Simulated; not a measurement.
# Calculations on CH$_{4}$NPSi

### Relaxation

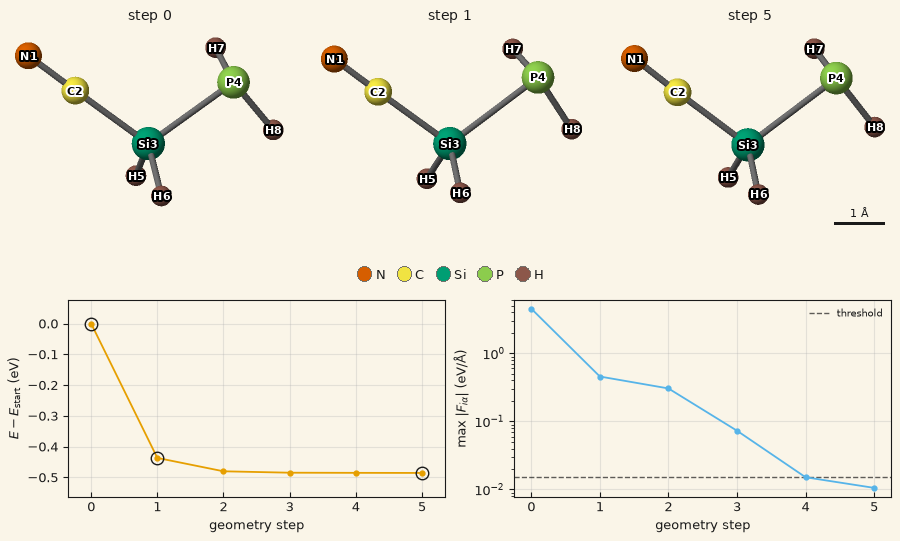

Frames of a relaxation of CH4NPSi, marked on the history of the run. The picture is a ball-and-stick view, seen at a tilt.

The run was meant to prepare an end point of a later path (inversion) calculation, from a guessed geometry; whether the relaxed structure still is that end point isn't judged here.

Theory: RKS CAM-B3LYP-D4/def2-SVP. Set-up: no spin polarisation; force threshold 0.015 eV/Å; at most 40 steps.

Question: Describe the path.

Answer: The largest move after the best rigid fit is that of H5, 0.16 Å. By element the largest moves are H 0.16 Å, N 0.14 Å, P 0.11 Å, Si 0.06 Å, C 0.06 Å. Among the contacts that change: Si3–P4 2.148 → 2.257 Å, N1–C2 1.221 → 1.155 Å, C2–Si3 1.900 → 1.861 Å, P4–H7 1.386 → 1.424 Å. Bond angles that change, for instance: P4–Si3–H5 106.2° → 115.2°, Si3–P4–H7 100.5° → 93.4°, C2–Si3–H6 111.6° → 107.3°. The energy falls by 0.485 eV in 5 geometry steps. The largest force component goes from 4.5 to 0.011 eV/Å. Cost: 9.6 s on 2 threads of AMD EPYC 9R14 (Zen 4) (shared host), peak memory 0.21 GiB. From step 0 to 1: H5 moves most (0.19 Å), energy −0.437 eV. From step 1 to 5: H8 moves most (0.08 Å), energy −0.049 eV.

```tsv
step	E − E(0), eV	largest force component, eV/Å
0	0.0000	4.5386
1	-0.4366	0.4574
2	-0.4801	0.3055
3	-0.4846	0.0731
4	-0.4851	0.0151
5	-0.4854	0.0106
```

### Relaxation

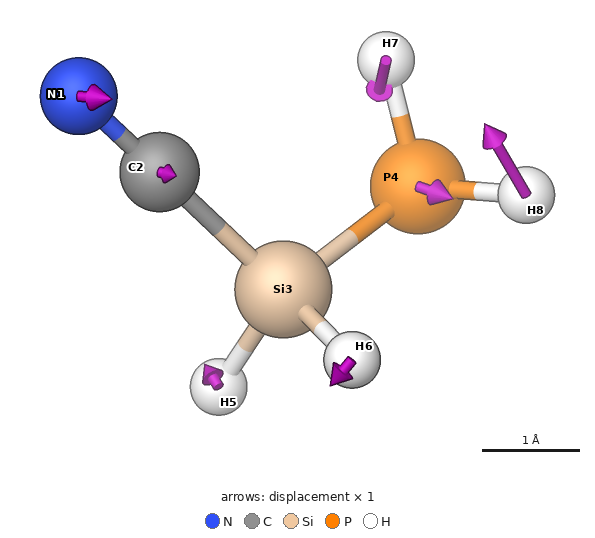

This is a relaxation of CH₄NPSi. The starting structure is drawn; purple arrows show the displacements, at their true length. The two geometries are superimposed by the best rigid fit.

The picture is a ball-and-stick view, seen at a tilt.

The run was meant to prepare an end point of a later path (inversion) calculation, from a guessed geometry; whether the relaxed structure still is that end point isn't judged here.

Theory: RKS CAM-B3LYP-D4/def2-SVP.

The input:
```yaml
crystal:
  periodic: [false, false, false]
  atoms:
    - { symbol: "N", position_ang: [2.1105, -0.6217, 2.1592] }
    - { symbol: C, position_ang: [1.313, -0.1214, 1.3818] }
    - { symbol: Si, position_ang: [0.0939, 0.6226, 0.1287] }
    - { symbol: P, position_ang: [-1.3135, -0.8823, -0.4794] }
    - { symbol: H, position_ang: [0.8197, 1.0471, -1.1191] }
    - { symbol: H, position_ang: [-0.6118, 1.806, 0.689] }
    - { symbol: H, position_ang: [-1.04124, -1.87268, 0.45182] }
    - { symbol: H, position_ang: [-2.44923, -0.34372, 0.20627] }
basis:
  gaussian: { orbitals: def2-SVP }
hamiltonian:
  xc: cam_b3lyp
  dispersion: d4
relax:
  f_tol: 0.015
  max_steps: 40
```

Launched with:
```bash
dft run input.yaml --threads 2 --pin off --max-ram 3072MiB --backend cpu --events-out ev --progress --plain --runs-dir out
```

**Which element moves most?**

Hydrogen: up to 0.98 Å, against 0.45 Å for phosphorus.

**What happened in the run?**

The atom that moves furthest after the best rigid fit is H8 (0.98 Å). By element the largest moves are H 0.98 Å, P 0.45 Å, N 0.41 Å, C 0.22 Å, Si 0.07 Å. Among the contacts that change: Si3–P4 2.148 → 2.254 Å, N1–C2 1.221 → 1.155 Å, C2–Si3 1.900 → 1.861 Å, P4–H7 1.386 → 1.424 Å. Among the angles between lasting bonds that change: Si3–P4–H7 100.5° → 93.6°, C2–Si3–H6 111.6° → 107.1°, P4–Si3–H5 106.2° → 110.1°. Among other motions, groups turn about Si3–P4 by about 60°. Over 17 accepted moves (19 points after the start) the energy falls by 0.522 eV. Largest force component: 4.5 eV/Å at the start, 0.0096 eV/Å at the end. The line search rejected the trial steps at points 9, 13 of the run, counted from 0. Cost: 26 s on 2 threads of AMD EPYC 9R14 (Zen 4), with other jobs on the host, peak memory 0.21 GiB.

### Path

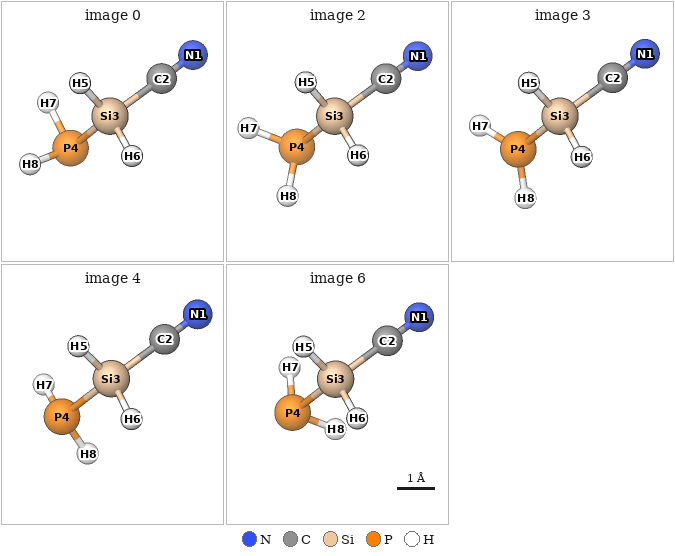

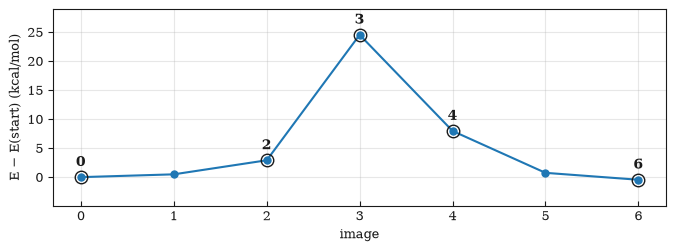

A nudged-elastic-band calculation for CH4NPSi. Images are numbered from 0 (start) to 6 (end). The picture is a ball-and-stick view, seen from a free direction.

These are results of RKS CAM-B3LYP-D4/def2-SVP, not measurements. Set-up: 5 movable images; climbing image; force threshold 0.05 eV/Å; iteration limit 60; starting path by image-dependent pair potential.

Q: Read off the barrier and say what moves.

A: The energy climbs by 24.5 kcal/mol to image 3 and then falls by 25.0 kcal/mol, so the end point sits at −0.4 kcal/mol. The motion is an umbrella inversion at P4. No bond forms or breaks between the ends. Among the angles between lasting bonds that change up to the highest image: Si3–P4–H7 93.4° → 123.7°, Si3–P4–H8 92.7° → 121.9°. The band is converged. At the top, the vibrational analysis gives one imaginary mode (720i cm⁻¹), as a transition state must have.

The run took 73 s on 2 threads of AMD EPYC 9R14 (Zen 4) (shared host), peak memory 0.21 GiB.
